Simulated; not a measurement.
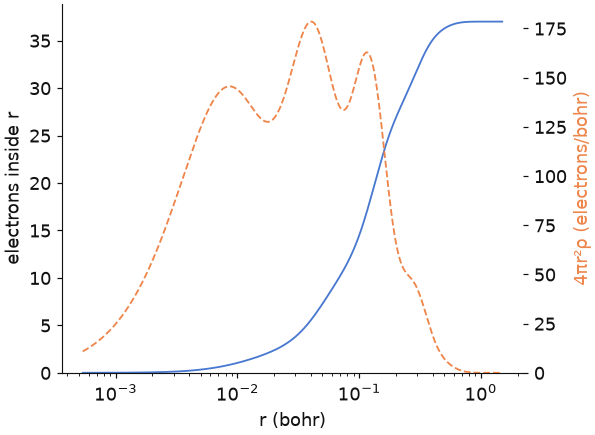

The neptunium ion Np⁵⁶⁺ in the configuration [Kr] 5s1. Computed with the in-house radial solver: Dirac Kohn-Sham, LDA (Slater exchange, Perdew-Wang correlation), spin-unpolarised, spherical densities, point nucleus.

```
Z 93
configuration [Kr] 5s1
relativity Dirac
functional lda,pw
spin unpolarised
j_filling energy
nucleus point
c 137.035999084
```

The plot shows the number of electrons inside radius r (solid) and the radial density 4πr²ρ (dashed).

> Read the plot.

The count levels off at 37 electrons. Half of them lie within 0.125 bohr, 90 % within 0.334 bohr and 99 % within 0.566 bohr. The radial density has minima at 0.0178 and 0.0743 bohr, where the count stands at 2.1 and 10.8; these part the shells that the density resolves.

Timing: the run behind this took 0.1 s of wall time on one thread (processor not recorded).
